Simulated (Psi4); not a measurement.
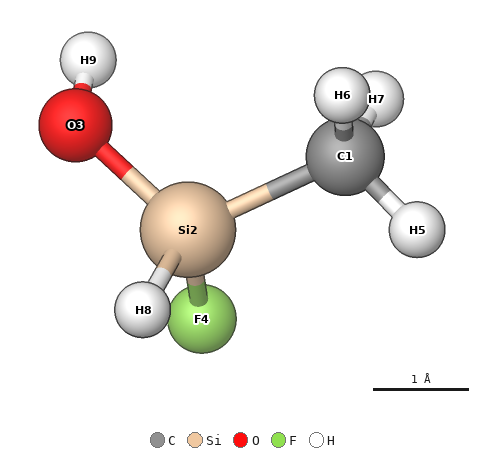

The input geometry (ball-and-stick view, seen at a tilt; atoms are numbered from 1 in the order of the input). Bond lengths as drawn: C–H 1.09 Å, C–Si 1.85 Å, F–Si 1.60 Å, H–O 0.96 Å, H–Si 1.48 Å and O–Si 1.63 Å.

**Property calculation, with input and output: CH₅FOSi**

System: CH₅FOSi, SMILES C[SiH](O)F.
Method: M06-L/def2-SVP, RKS (Psi4 1.11).

The geometry comes from this level: PBE0-D4/def2-TZVP.

## Input (calc.inp)
```
memory 1.6 GB

molecule geom {
  0 1
  C     -2.00159791     0.72319819     0.38191365
  Si     1.13137903    -0.11224973    -0.92917834
  O      3.21215647    -0.80502333     1.24495157
  F      0.72962326    -2.49292670    -2.75370891
  H     -3.32459517     1.17956705    -1.13667026
  H     -1.85590003     2.36537019     1.62535344
  H     -2.80435357    -0.84092813     1.46775028
  H      2.29412752     1.92374119    -2.44265999
  H      2.78659014    -2.02786510     2.50993424
  units au
  symmetry c1
}

set {
  reference rks
  puream true
  scf_type pk
  dft_radial_points 99
  dft_spherical_points 590
}

energy_value, wavefunction = energy("m06-l/def2-SVP", return_wfn=True)
oeprop(wavefunction, "DIPOLE", "QUADRUPOLE", "MULLIKEN_CHARGES", "LOWDIN_CHARGES")
print_variables()
```

Machine: 1 thread of AMD EPYC (Zen 3), 24 GiB of memory available, shared host.

Launched with:
```bash
psi4 -i calc.inp -o calc.out -n 1
```

## The program's output
```
Psi4 1.11 release

   => Loading Basis Set <=

    Name: DEF2-SVP
    Role: ORBITAL
    Keyword: BASIS

         ---------------------------------------------------------
                                   SCF
                              RKS Reference
                        1 Threads,   1525 MiB Core
         ---------------------------------------------------------

  ==> Geometry <==

    Molecular point group: c1
    Full point group: C1

    Geometry (in Bohr), charge = 0, multiplicity = 1:

       Center              X                  Y                   Z               Mass
    ------------   -----------------  -----------------  -----------------  -----------------
         C           -2.875824551762     1.374118214190     1.029040672782    12.000000000000
         SI           0.257152388238     0.538670294190    -0.282051317218    27.976926534650
         O            2.337929828238    -0.154103305810     1.892078592782    15.994914619570
         F           -0.144603381762    -1.842006675810    -2.106581887218    18.998403162730
         H           -4.198821811762     1.830487074190    -0.489543237218     1.007825032230
         H           -2.730126671762     3.016290214190     2.272480462782     1.007825032230
         H           -3.678580211762    -0.190008105810     2.114877302782     1.007825032230
         H            1.419900878238     2.574661214190    -1.795532967218     1.007825032230
         H            1.912363498238    -1.376945075810     3.157061262782     1.007825032230

  Running in c1 symmetry.

  Rotational constants: A =      0.22121  B =      0.20108  C =      0.12319 [cm^-1]
  Rotational constants: A =   6631.73877  B =   6028.23381  C =   3693.13417 [MHz]
  Nuclear repulsion =  183.330196270311603

  Charge       = 0
  Multiplicity = 1
  Electrons    = 42
  Nalpha       = 21
  Nbeta        = 21

  ==> Algorithm <==

  SCF Algorithm Type is PK.
  DIIS enabled.
  MOM disabled.
  Fractional occupation disabled.
  Guess Type is SAD.
  Energy threshold   = 1.00e-06
  Density threshold  = 1.00e-06
  Integral threshold = 1.00e-12

  ==> Primary Basis <==

  Basis Set: DEF2-SVP
    Blend: DEF2-SVP
    Number of shells: 41
    Number of basis functions: 85
    Number of Cartesian functions: 89
    Spherical Harmonics?: true
    Max angular momentum: 2

  ==> DFT Potential <==

   => LibXC <=

    Version 7.1.2

   => Composite Functional: M06-L <=

    M06-L Meta-GGA XC Functional

    Deriv               =              1
    GGA                 =           TRUE
    Meta                =           TRUE

    Exchange Hybrid     =          FALSE
    MP2 Hybrid          =          FALSE

   => Exchange Functionals <=

    1.0000   XC_MGGA_X_M06_L

   => Correlation Functionals <=

    1.0000   XC_MGGA_C_M06_L

   => LibXC Density Thresholds  <==

    XC_MGGA_C_M06_L:  1.00E-12
    XC_MGGA_X_M06_L:  1.00E-15

   => Molecular Quadrature <=

    Radial Scheme          =       TREUTLER
    Pruning Scheme         =           NONE
    Nuclear Scheme         =       TREUTLER

    Blocking Scheme        =         OCTREE
    BS radius alpha        =              1
    Pruning alpha          =              1
    Radial Points          =             99
    Spherical Points       =            590
    Total Points           =         498699
    Total Blocks           =           3520
    Max Points             =            256
    Max Functions          =             83
    Weights Tolerance      =       1.00E-15

  ==> Integral Setup <==

  Using in-core PK algorithm.
   Calculation information:
      Number of atoms:                   9
      Number of AO shells:              41
      Number of primitives:             79
      Number of atomic orbitals:        89
      Number of basis functions:        85

      Integral cutoff                 1.00e-12
      Number of threads:                 1

  Performing in-core PK
  Using 13362680 doubles for integral storage.
  We computed 350414 shell quartets total.
  Whereas there are 371091 unique shell quartets.

  ==> DiskJK: Disk-Based J/K Matrices <==

    J tasked:                  Yes
    K tasked:                   No
    wK tasked:                  No
    Memory [MiB]:              398
    Schwarz Cutoff:          1E-12

  Cached 25.0% of DFT collocation blocks in 0.577 [GiB].

  Minimum eigenvalue in the overlap matrix is 1.0963372514E-02.
  Reciprocal condition number of the overlap matrix is 2.0774068301E-03.
    Using symmetric orthogonalization.

  ==> Pre-Iterations <==

  SCF Guess: Superposition of Atomic Densities via on-the-fly atomic UHF (no occupation information).

   -------------------------
    Irrep   Nso     Nmo
   -------------------------
     A         85      85
   -------------------------
    Total      85      85
   -------------------------

  ==> Iterations <==

                        Total Energy        Delta E     RMS |[F,P]|

   @RKS iter SAD:  -504.90111833274477   -5.04901e+02   0.00000e+00
   @RKS iter   1:  -505.13108011114849   -2.29962e-01   1.08841e-02 ADIIS/DIIS
   @RKS iter   2:  -504.74409150115122    3.86989e-01   1.52602e-02 ADIIS/DIIS
   @RKS iter   3:  -505.48938403917310   -7.45293e-01   1.81111e-03 ADIIS/DIIS
   @RKS iter   4:  -505.49855234111880   -9.16830e-03   7.81728e-04 ADIIS/DIIS
   @RKS iter   5:  -505.50048538137617   -1.93304e-03   1.06630e-04 ADIIS/DIIS
   @RKS iter   6:  -505.50051309311289   -2.77117e-05   6.80735e-05 DIIS
   @RKS iter   7:  -505.50052436174275   -1.12686e-05   1.78469e-05 DIIS
   @RKS iter   8:  -505.50052536702674   -1.00528e-06   2.00287e-06 DIIS
   @RKS iter   9:  -505.50052538191551   -1.48888e-08   5.36419e-07 DIIS
  Energy and wave function converged.

  ==> Post-Iterations <==

   Electrons on quadrature grid:
      Ntotal   =   42.0000016186 ; deviation = 1.619e-06

    Orbital Energies [Eh]
    ---------------------

    Doubly Occupied:

       1A    -65.857785     2A    -24.475170     3A    -18.973880
       4A    -10.053696     5A     -5.289088     6A     -3.602571
       7A     -3.599796     8A     -3.597312     9A     -1.132801
      10A     -0.973357    11A     -0.669179    12A     -0.528827
      13A     -0.454945    14A     -0.404937    15A     -0.390067
      16A     -0.384360    17A     -0.372582    18A     -0.356051
      19A     -0.326531    20A     -0.302293    21A     -0.280262

    Virtual:

      22A      0.041780    23A      0.067602    24A      0.074294
      25A      0.096295    26A      0.124347    27A      0.135736
      28A      0.150250    29A      0.168467    30A      0.247778
      31A      0.365563    32A      0.388414    33A      0.424960
      34A      0.458475    35A      0.469866    36A      0.502867
      37A      0.526968    38A      0.578293    39A      0.596049
      40A      0.638521    41A      0.648303    42A      0.651859
      43A      0.664475    44A      0.808488    45A      0.830551
      46A      0.848035    47A      0.887805    48A      1.016989
      49A      1.042928    50A      1.155470    51A      1.173531
      52A      1.190853    53A      1.238186    54A      1.276785
      55A      1.336761    56A      1.382885    57A      1.470779
      58A      1.515396    59A      1.613361    60A      1.621568
      61A      1.738278    62A      1.756342    63A      1.763426
      64A      1.798949    65A      1.863317    66A      1.969000
      67A      1.978172    68A      2.178973    69A      2.251587
      70A      2.307036    71A      2.464849    72A      2.477318
      73A      2.707246    74A      2.738835    75A      2.871388
      76A      2.918556    77A      2.932604    78A      2.974480
      79A      3.079533    80A      3.102994    81A      3.182886
      82A      3.203688    83A      3.216419    84A      3.577706
      85A      3.737703

    Final Occupation by Irrep:
              A
    DOCC [    21 ]
    NA   [    21 ]
    NB   [    21 ]

  @RKS Final Energy:  -505.50052538191551

   => Energetics <=

    Nuclear Repulsion Energy =            183.3301962703116033
    One-Electron Energy =               -1063.2778125257134434
    Two-Electron Energy =                 421.8418840627631425
    DFT Exchange-Correlation Energy =     -47.3947931892768182
    Empirical Dispersion Energy =           0.0000000000000000
    VV10 Nonlocal Energy =                  0.0000000000000000
    Total Energy =                       -505.5005253819155087

Computation Completed

Properties will be evaluated at   0.000000,   0.000000,   0.000000 [a0]

Properties computed using the SCF density matrix

 Multipole Moments:

 ------------------------------------------------------------------------------------
     Multipole            Electronic (a.u.)      Nuclear  (a.u.)        Total (a.u.)
 ------------------------------------------------------------------------------------

 L = 1.  Multiply by 2.5417464519 to convert [e a0] to [Debye]
 Dipole X            :          3.0093957           -3.5280700           -0.5186743
 Dipole Y            :         -3.7602647            3.8296922            0.0694275
 Dipole Z            :         -2.9639295            3.6622602            0.6983307
 Magnitude           :                                                    0.8726448

 ------------------------------------------------------------------------------------

	total time  =         31 seconds =       0.52 minutes

Properties will be evaluated at   0.000000,   0.000000,   0.000000 [a0]
OEProp: No title given, name of density matrix used for the following properties is 'SCF density'

 Multipole Moments:

 ------------------------------------------------------------------------------------
     Multipole            Electronic (a.u.)      Nuclear  (a.u.)        Total (a.u.)
 ------------------------------------------------------------------------------------

 L = 1.  Multiply by 2.5417464519 to convert [e a0] to [Debye]
 Dipole X            :          3.0093957           -3.5280700           -0.5186743
 Dipole Y            :         -3.7602647            3.8296922            0.0694275
 Dipole Z            :         -2.9639295            3.6622602            0.6983307
 Magnitude           :                                                    0.8726448

 L = 2.  Multiply by 1.3450342976 to convert [e a0^2] to [Debye ang]
 Quadrupole XX       :       -162.7404663          138.7524036          -23.9880627
 Quadrupole XY       :         35.3212520          -36.4553098           -1.1340577
 Quadrupole XZ       :        -11.1359641           10.9180500           -0.2179141
 Quadrupole YY       :        -89.7471045           67.1280556          -22.6190490
 Quadrupole YZ       :        -38.0025355           35.5340456           -2.4684899
 Quadrupole ZZ       :       -120.8014781           99.1136664          -21.6878117
 Traceless XX        :        -38.3107833           37.0876951           -1.2230882
 Traceless YY        :         34.6825784          -34.5366530            0.1459255
 Traceless ZZ        :          3.6282049           -2.5510421            1.0771628

 ------------------------------------------------------------------------------------
  Mulliken Charges: (a.u.)
   Center  Symbol    Alpha    Beta     Spin     Total
       1     C     3.21950  3.21950  0.00000 -0.43900
       2    SI     6.52014  6.52014  0.00000  0.95972
       3     O     4.22475  4.22475  0.00000 -0.44949
       4     F     4.69284  4.69284  0.00000 -0.38568
       5     H     0.45372  0.45372  0.00000  0.09256
       6     H     0.45525  0.45525  0.00000  0.08949
       7     H     0.45872  0.45872  0.00000  0.08256
       8     H     0.57781  0.57781  0.00000 -0.15563
       9     H     0.39726  0.39726  0.00000  0.20547

   Total alpha = 21.00000, Total beta = 21.00000, Total charge = -0.00000

  Lowdin Charges: (a.u.)
   Center  Symbol    Alpha    Beta     Spin     Total
       1     C     3.13788  3.13788  0.00000 -0.27575
       2    SI     6.68415  6.68415  0.00000  0.63171
       3     O     4.11059  4.11059  0.00000 -0.22117
       4     F     4.61285  4.61285  0.00000 -0.22569
       5     H     0.47755  0.47755  0.00000  0.04489
       6     H     0.47874  0.47874  0.00000  0.04252
       7     H     0.47993  0.47993  0.00000  0.04013
       8     H     0.56294  0.56294  0.00000 -0.12588
       9     H     0.45537  0.45537  0.00000  0.08925

  Total alpha = 21.00000, Total beta = 21.00000, Total charge = -0.00000

  Variable Map:
  ----------------------------------------------------------------------------
  "CURRENT ENERGY"              =>    -505.500525381916
  "CURRENT REFERENCE ENERGY"    =>    -505.500525381916
  "DD SOLVATION ENERGY"         =>       0.000000000000
  "DFT FUNCTIONAL TOTAL ENERGY" =>    -505.500525381916
  "DFT TOTAL ENERGY"            =>    -505.500525381916
  "DFT VV10 ENERGY"             =>       0.000000000000
  "DFT XC ENERGY"               =>     -47.394793189277
  "GRID ELECTRONS ALPHA"        =>      21.000000809282
  "GRID ELECTRONS BETA"         =>      21.000000809282
  "GRID ELECTRONS TOTAL"        =>      42.000001618564
  "NUCLEAR REPULSION ENERGY"    =>     183.330196270312
  "ONE-ELECTRON ENERGY"         =>   -1063.277812525713
  "PCM POLARIZATION ENERGY"     =>       0.000000000000
  "PE ENERGY"                   =>       0.000000000000
  "SCF ITERATION ENERGY"        =>    -505.500525381916
  "SCF ITERATIONS"              =>       9.000000000000
  "SCF TOTAL ENERGY"            =>    -505.500525381916
  "TWO-ELECTRON ENERGY"         =>     421.841884062763
  "XC GRID RADIAL POINTS"       =>      99.000000000000
  "XC GRID SPHERICAL POINTS"    =>     590.000000000000
  "XC GRID TOTAL POINTS"        =>  498699.000000000000

  Array Variable Map:
  ----------------------------------------------------------------------------
  "CURRENT DIPOLE"              =>      -0.518674321991 ... 0.698330662722 1 by 3
  "DIPOLE"                      =>      -0.518674321991 ... 0.698330662722 1 by 3
  "QUADRUPOLE"                  =>     -23.988062660426 ... -21.687811676088 1 by 6
  "SCF DIPOLE"                  =>      -0.518674321991 ... 0.698330662722 1 by 3
  "SCF TOTAL ENERGIES"          =>    -504.901118332745 ... -505.500525381916 1 by 10

    Psi4 run time: 0:00:30.63
```

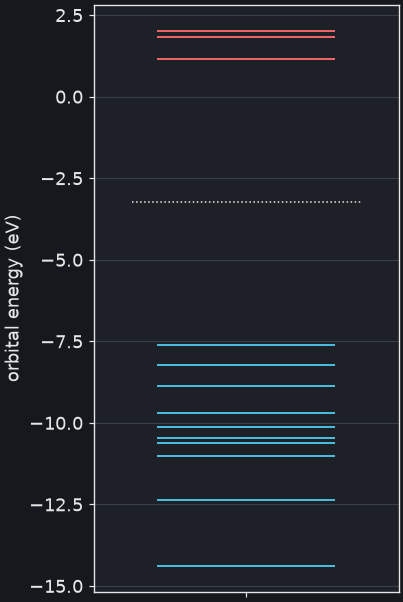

Orbital energies near the frontier; the dotted line parts filled from empty levels, and levels within 0.02 eV of each other stand side by side. Highest filled −7.63 eV, lowest empty 1.14 eV, 8.77 eV apart.

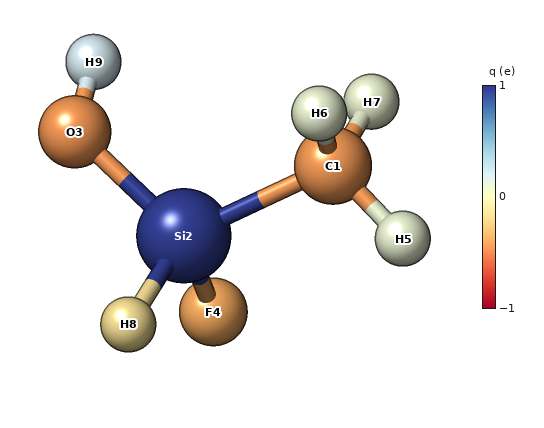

Mulliken charges, as the colour of each atom (ball-and-stick view, seen at a tilt; atoms are numbered from 1 in the order of the input; Mulliken charges depend strongly on the basis). By element: C −0.44, Si +0.96, O −0.45, F −0.39 and H −0.16 to +0.21 e.

## Summary

```tsv
quantity	value
outcome	converged
total energy	−505.500525 hartree
basis functions	85
HOMO	−7.63 eV
LUMO	1.14 eV
dipole moment	2.22 D
wall time	32 s
peak memory	0.93 GiB
```
